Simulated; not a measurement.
## Nudged elastic band, with input and output: GeH₃ClF₂

System: GeH₃ClF₂.
Method: RKS PBE/def2-SVP.

It belongs to a series of runs on one base structure; here: band between the two ends. Figures and captions count atoms from 1; the log counts them from 0 in places.

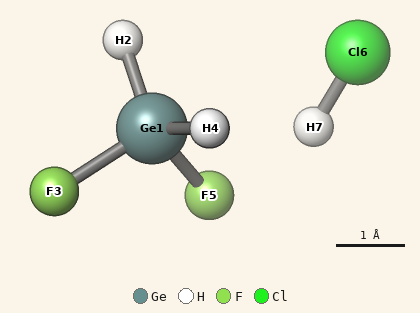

The starting structure (ball-and-stick view, seen at a tilt; atoms are numbered from 1 in the order of the input). Sticks mark near contacts. Bond lengths as drawn: Cl–H 1.31 Å, F–Ge 1.75 to 1.78 Å and Ge–H 1.54 Å.

The input:
```yaml
crystal:
  periodic: [false, false, false]
  atoms:
    - { symbol: Ge, position_ang: [0.278872, 0.159899, 0.031668] }
    - { symbol: H, position_ang: [0.843479, 0.485445, 1.426024] }
    - { symbol: F, position_ang: [1.604997, -0.400668, -0.958455] }
    - { symbol: H, position_ang: [-0.511547, 1.196338, -0.786758] }
    - { symbol: F, position_ang: [-0.735675, -1.288621, 0.188771] }
    - { symbol: Cl, position_ang: [-2.642741, 0.387745, 1.868273] }
    - { symbol: H, position_ang: [-2.146186, -0.646238, 1.232477] }
basis:
  gaussian: { orbitals: def2-SVP }
hamiltonian:
  xc: pbe
neb:
  order_check: false
  images: 7
  f_tol: 0.05
  max_iterations: 60
  final_atoms:
    - { symbol: Ge, position_ang: [-0.67500887, -0.41242993, -0.40658005] }
    - { symbol: H, position_ang: [0.51118843, 1.30488807, 2.31762595] }
    - { symbol: F, position_ang: [0.84932248, -1.03857287, 0.14942745] }
    - { symbol: H, position_ang: [-0.57619129, 1.09657991, -0.67762798] }
    - { symbol: F, position_ang: [-1.0051264, -1.27032467, -1.8833991] }
    - { symbol: Cl, position_ang: [-2.18884545, -0.9433297, 1.01673004] }
    - { symbol: H, position_ang: [-0.22413989, 1.15708919, 2.48582369] }
  initial_path:
    images:
      - { positions_ang: [[0.278872, 0.159899, 0.031668], [0.843479, 0.485445, 1.426024], [1.604997, -0.400668, -0.958455], [-0.511547, 1.196338, -0.786758], [-0.735675, -1.288621, 0.188771], [-2.642741, 0.387745, 1.868273], [-2.146186, -0.646238, 1.232477]] }
      - { positions_ang: [[0.19569575, 0.09877144, 0.01177049], [0.67536361, 0.41160516, 1.52417331], [1.56682255, -0.36066785, -0.91279536], [-0.58392868, 1.1786215, -0.75542995], [-0.78850749, -1.33718366, 0.06558474], [-2.56537686, 0.32674773, 1.65168051], [-1.80886988, -0.42399432, 1.41701626]] }
      - { positions_ang: [[0.11251949, 0.03764388, -0.00812702], [0.50724822, 0.33776532, 1.62232263], [1.5286481, -0.3206677, -0.86713571], [-0.65631035, 1.16090499, -0.72410191], [-0.84133998, -1.38574631, -0.05760151], [-2.48801273, 0.26575045, 1.43508801], [-1.47155376, -0.20175063, 1.60155551]] }
      - { positions_ang: [[0.02934324, -0.02348368, -0.02802453], [0.33913283, 0.26392549, 1.72047194], [1.49047365, -0.28066755, -0.82147607], [-0.72869203, 1.14318849, -0.69277386], [-0.89417247, -1.43430897, -0.18078777], [-2.41064859, 0.20475318, 1.21849552], [-1.13423764, 0.02049305, 1.78609477]] }
      - { positions_ang: [[-0.05383301, -0.08461124, -0.04792205], [0.17101744, 0.19008565, 1.81862126], [1.4522992, -0.2406674, -0.77581642], [-0.8010737, 1.12547199, -0.66144582], [-0.94700496, -1.48287163, -0.30397403], [-2.33328446, 0.1437559, 1.00190302], [-0.79692152, 0.24273673, 1.97063403]] }
      - { positions_ang: [[-0.20912698, -0.16656591, -0.13758655], [0.25606019, 0.46878625, 1.94337243], [1.30155502, -0.44014377, -0.54450545], [-0.7448531, 1.11824897, -0.66549136], [-0.96153532, -1.42973489, -0.69883029], [-2.29717471, -0.1280155, 1.00560978], [-0.65372611, 0.47132485, 2.09943144]] }
      - { positions_ang: [[-0.36442094, -0.24852059, -0.22725105], [0.34110294, 0.74748686, 2.0681236], [1.15081084, -0.63962014, -0.31319448], [-0.6886325, 1.11102595, -0.6695369], [-0.97606568, -1.37659815, -1.09368656], [-2.26106495, -0.3997869, 1.00931653], [-0.5105307, 0.69991296, 2.22822886]] }
      - { positions_ang: [[-0.51971491, -0.33047526, -0.31691555], [0.42614568, 1.02618747, 2.19287478], [1.00006666, -0.8390965, -0.08188351], [-0.63241189, 1.10380293, -0.67358244], [-0.99059604, -1.32346141, -1.48854283], [-2.2249552, -0.6715583, 1.01302328], [-0.3673353, 0.92850107, 2.35702627]] }
      - { positions_ang: [[-0.67500887, -0.41242993, -0.40658005], [0.51118843, 1.30488807, 2.31762595], [0.84932248, -1.03857287, 0.14942745], [-0.57619129, 1.09657991, -0.67762798], [-1.0051264, -1.27032467, -1.8833991], [-2.18884545, -0.9433297, 1.01673004], [-0.22413989, 1.15708919, 2.48582369]] }
```

Machine: 2 threads of Intel Xeon (Sapphire Rapids), 192 GiB of memory available, shared host.

Launched with:
```bash
dft run input.yaml --threads 2 --pin off --max-ram 3072MiB --backend cpu --events-out ev --progress --plain --runs-dir out
```

Log:
```
Engine: dft, x86_64-unknown-linux-gnu
Functional definition: PBE
  parameter kappa = 0.804
  parameter beta = 0.06672455060314922
  exchange = pbe_x(kappa = kappa, mu = beta*pi^2/3)
  correlation = pbe_c(beta = beta)
1016 factors; their error is unknown
mean field evaluation 1: about -74487.6279 eV, gradient 4.9e1 eV
mean field evaluation 2: about -74471.4965 eV, gradient 1.1e2 eV
mean field evaluation 4: about -74491.0673 eV, gradient 4.3e0 eV
mean field evaluation 8: about -74491.0247 eV, gradient 9.6e-2 eV
mean field -74491.02468434 eV, -2737.4946653196 hartree, gradient 6.4e-5 eV, S^2 0.000000; 0 other end points of the search recorded, 0 dependent functions left out
the calculation of the forces begins
reference -74491.02471521 eV, -2737.4946664540 hartree; 35, 35 occupied and 58, 58 virtual orbitals, 1016 factors
1016 factors; their error is unknown
mean field evaluation 16: about -74468.0515 eV, gradient 1.2e2 eV
mean field -74491.34624512 eV, -2737.5064824603 hartree, gradient 1.0e-5 eV, S^2 0.000000; 0 other end points of the search recorded, 0 dependent functions left out
[... from here on the field's lines of each further geometry are left out, up to the last ...]
NEB iter   1: max|band force component| = 9.121e0 eV/Å  barrier→ = 3.2986 eV  barrier← = 3.6202 eV  Δτ_max = 0.2000 Å  (230 SCF iters)
NEB iter   2: max|band force component| = 3.457e0 eV/Å  barrier→ = 1.9147 eV  barrier← = 2.2363 eV  Δτ_max = 0.2000 Å  (227 SCF iters)
NEB iter   3: max|band force component| = 1.662e0 eV/Å  barrier→ = 1.5720 eV  barrier← = 1.8936 eV  Δτ_max = 0.2000 Å  (214 SCF iters)
NEB iter   4: max|band force component| = 9.638e-1 eV/Å  barrier→ = 1.5358 eV  barrier← = 1.8574 eV  Δτ_max = 0.1878 Å  (207 SCF iters)
NEB iter   5: max|band force component| = 5.951e-1 eV/Å  barrier→ = 1.4845 eV  barrier← = 1.8061 eV  Δτ_max = 0.1928 Å  (192 SCF iters)
NEB iter   6: max|band force component| = 5.150e-1 eV/Å  barrier→ = 1.4720 eV  barrier← = 1.7935 eV  CI = image 4  Δτ_max = 0.0926 Å  (191 SCF iters)
NEB iter   7: max|band force component| = 4.598e-1 eV/Å  barrier→ = 1.5067 eV  barrier← = 1.8283 eV  CI = image 4  Δτ_max = 0.0965 Å  (188 SCF iters)
NEB iter   8: max|band force component| = 1.912e-1 eV/Å  barrier→ = 1.5047 eV  barrier← = 1.8263 eV  CI = image 4  Δτ_max = 0.0600 Å  (187 SCF iters)
NEB iter   9: max|band force component| = 1.085e-1 eV/Å  barrier→ = 1.5038 eV  barrier← = 1.8253 eV  CI = image 4  Δτ_max = 0.1161 Å  (191 SCF iters)
NEB iter  10: max|band force component| = 1.245e-1 eV/Å  barrier→ = 1.5036 eV  barrier← = 1.8252 eV  CI = image 4  Δτ_max = 0.0587 Å  (183 SCF iters)
NEB iter  11: max|band force component| = 8.982e-2 eV/Å  barrier→ = 1.5034 eV  barrier← = 1.8250 eV  CI = image 4  Δτ_max = 0.0593 Å  (189 SCF iters)
the calculation of the forces begins
reference -74491.35105098 eV, -2737.5066590724 hartree; 35, 35 occupied and 58, 58 virtual orbitals, 1016 factors
1016 factors; their error is unknown
mean field -74489.52145521 eV, -2737.4394226680 hartree, gradient 1.3e-5 eV, S^2 0.000000; 1 other end points of the search recorded, 0 dependent functions left out
the calculation of the forces begins
reference -74489.52148362 eV, -2737.4394237120 hartree; 35, 35 occupied and 58, 58 virtual orbitals, 1016 factors
NEB iter  12: max|band force component| = 3.971e-2 eV/Å  barrier→ = 1.5032 eV  barrier← = 1.8248 eV  CI = image 4  Δτ_max = 0.0000 Å  (372 SCF iters)
```

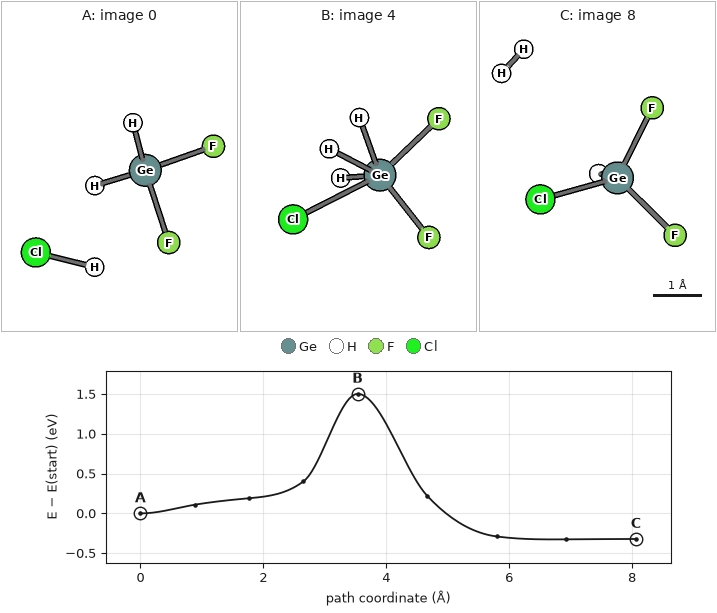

Images of the last band (counted from 0; ball-and-stick, seen at a tilt) above the energy along the path; the line is a cubic interpolation that uses the forces. The highest image is number 4, 1.503 eV above the start and 1.825 eV above the end (the climbing image); the end lies 0.322 eV below the start. The path is 8.06 Å long. The band converged in 12 iterations.

```
Total energy: -74489.52148362 eV, -2737.4394237120 hartree
Atom 0 at    -0.334176    -0.036865    -0.062924 Å, force     0.008265    -0.016627    -0.009507 eV/Å
Atom 1 at     0.227830     0.189979     1.622527 Å, force    -0.003314    -0.005770     0.004400 eV/Å
Atom 2 at     1.398555    -0.239343    -0.321845 Å, force    -0.013842     0.008512     0.004237 eV/Å
Atom 3 at    -0.698928     1.208514    -0.882402 Å, force     0.001521     0.005417    -0.003243 eV/Å
Atom 4 at    -0.848199    -1.617572    -0.571630 Å, force     0.000791     0.007769     0.008928 eV/Å
Atom 5 at    -2.343672     0.169741     1.402155 Å, force    -0.006421     0.000350    -0.001930 eV/Å
Atom 6 at    -0.710211     0.219446     1.816119 Å, force     0.013001     0.000349    -0.002885 eV/Å
Dipole moment:     0.073537     0.394594     0.065813 e Å
this run last wrote the band of iteration 12 to [file]
```

The last band as extended XYZ (Å, eV, eV/Å):
```
7
Properties=species:S:1:pos:R:3:forces:R:3 image=0 energy=-74491.02468
Ge    0.2789    0.1599    0.0317    0.0050   0.0075   0.0095
H     0.8435    0.4854    1.4260   -0.0030   0.0013  -0.0040
F     1.6050   -0.4007   -0.9585    0.0015   0.0014  -0.0042
H    -0.5115    1.1963   -0.7868    0.0030  -0.0036   0.0005
F    -0.7357   -1.2886    0.1888   -0.0078  -0.0079  -0.0041
Cl   -2.6427    0.3877    1.8683   -0.0019   0.0016  -0.0009
H    -2.1462   -0.6462    1.2325    0.0031  -0.0004   0.0032
7
Properties=species:S:1:pos:R:3:forces:R:3 image=1 energy=-74490.91574
Ge    0.2428    0.1038   -0.0851    0.0079   0.0137   0.0085
H     0.5654    0.3386    1.4031    0.0328   0.0408  -0.0018
F     1.7560   -0.2409   -0.8947   -0.0096  -0.0208  -0.0167
H    -0.4951    1.1676   -0.9186    0.0034  -0.0011  -0.0068
F    -0.6590   -1.4019   -0.1684   -0.0125   0.0164   0.0593
Cl   -2.6067    0.5618    1.7875    0.0205   0.0183   0.0325
H    -2.1121   -0.6352    1.8781   -0.0424  -0.0673  -0.0751
7
Properties=species:S:1:pos:R:3:forces:R:3 image=2 energy=-74490.83426
Ge    0.1753    0.0013   -0.1536    0.0235  -0.0156  -0.0112
H     0.4014    0.1464    1.3675    0.0202   0.0087  -0.0089
F     1.7650   -0.1747   -0.8656    0.0043   0.0056  -0.0308
H    -0.5730    1.0993   -0.9310    0.0084  -0.0026  -0.0135
F    -0.6024   -1.5387   -0.4390    0.0161   0.0100   0.0098
Cl   -2.6823    0.4815    1.6486   -0.0085   0.0302   0.0057
H    -1.7928   -0.1212    2.3750   -0.0641  -0.0364   0.0489
7
Properties=species:S:1:pos:R:3:forces:R:3 image=3 energy=-74490.62320
Ge    0.0045   -0.0349   -0.0903    0.2330   0.0153  -0.0171
H     0.2549    0.1057    1.4459    0.0182  -0.0672  -0.1254
F     1.6426   -0.2339   -0.6501    0.2083  -0.0094  -0.2635
H    -0.6636    1.1213   -0.8600    0.0251  -0.0632   0.0224
F    -0.7622   -1.5535   -0.4773    0.0441   0.0469   0.0558
Cl   -2.5283    0.2636    1.6528   -0.1694   0.0764   0.1812
H    -1.2567    0.2256    1.9810   -0.3593   0.0012   0.1466
7
Properties=species:S:1:pos:R:3:forces:R:3 image=4 energy=-74489.52145
Ge   -0.3342   -0.0369   -0.0629    0.0083  -0.0166  -0.0095
H     0.2278    0.1900    1.6225   -0.0033  -0.0058   0.0044
F     1.3986   -0.2393   -0.3218   -0.0138   0.0085   0.0042
H    -0.6989    1.2085   -0.8824    0.0015   0.0054  -0.0032
F    -0.8482   -1.6176   -0.5716    0.0008   0.0078   0.0089
Cl   -2.3437    0.1697    1.4022   -0.0064   0.0003  -0.0019
H    -0.7102    0.2194    1.8161    0.0130   0.0003  -0.0029
7
Properties=species:S:1:pos:R:3:forces:R:3 image=5 energy=-74490.80402
Ge   -0.6284   -0.0734   -0.2856   -0.2200  -0.0318  -0.1821
H     0.4492    0.2807    2.0390    0.1913   0.0571   0.3112
F     1.0971   -0.1508    0.0279   -0.2319   0.0272   0.2389
H    -0.7691    1.1512   -1.1955   -0.0381  -0.0296  -0.2437
F    -0.8548   -1.6697   -0.9267   -0.0510  -0.0478  -0.2656
Cl   -2.3102    0.0394    1.1067    0.0296  -0.0579  -0.1975
H    -0.2925    0.3165    2.2362    0.3202   0.0828   0.3388
7
Properties=species:S:1:pos:R:3:forces:R:3 image=6 energy=-74491.31487
Ge   -0.7459   -0.1599   -0.5452   -0.0276  -0.0126  -0.0319
H     0.5868    0.4534    2.4305    0.0285   0.0106   0.0402
F     0.8466   -0.1458    0.1640   -0.0260  -0.0121   0.0113
H    -0.8760    1.0248   -1.5137   -0.0074  -0.0132  -0.0408
F    -0.8305   -1.6860   -1.3734   -0.0035   0.0063  -0.0492
Cl   -2.2641   -0.1812    0.9683    0.0058  -0.0111  -0.0251
H    -0.0258    0.5886    2.8715    0.0301   0.0322   0.0956
7
Properties=species:S:1:pos:R:3:forces:R:3 image=7 energy=-74491.35102
Ge   -0.7626   -0.3339   -0.5610    0.0073   0.0191   0.0099
H     0.6101    0.8529    2.5182   -0.0057  -0.0151  -0.0132
F     0.7764   -0.5877    0.2158   -0.0088  -0.0003  -0.0028
H    -0.8127    1.0696   -1.1865   -0.0071  -0.0140   0.0040
F    -0.8615   -1.5508   -1.8001    0.0100   0.0036   0.0100
Cl   -2.3072   -0.7165    0.8724   -0.0066  -0.0031  -0.0111
H     0.0488    1.1604    2.9432    0.0108   0.0098   0.0031
7
Properties=species:S:1:pos:R:3:forces:R:3 image=8 energy=-74491.34624
Ge   -0.6750   -0.4124   -0.4066    0.0052  -0.0021   0.0004
H     0.5112    1.3049    2.3176   -0.0058  -0.0056   0.0040
F     0.8493   -1.0386    0.1494   -0.0065   0.0071   0.0000
H    -0.5762    1.0966   -0.6776    0.0028  -0.0078   0.0003
F    -1.0051   -1.2703   -1.8834   -0.0042   0.0023  -0.0026
Cl   -2.1888   -0.9433    1.0167    0.0023  -0.0026  -0.0013
H    -0.2241    1.1571    2.4858    0.0062   0.0088  -0.0008
```

Key numbers:

| quantity | value |
| --- | --- |
| outcome | converged |
| highest image above the start | 1.503 eV |
| highest image above the end | 1.825 eV |
| wall time | 90 s (CPU time 2.8 min) |
| peak memory | 0.16 GiB |

Remarks:

Whether the highest image is a saddle point, and of what order, was not checked.
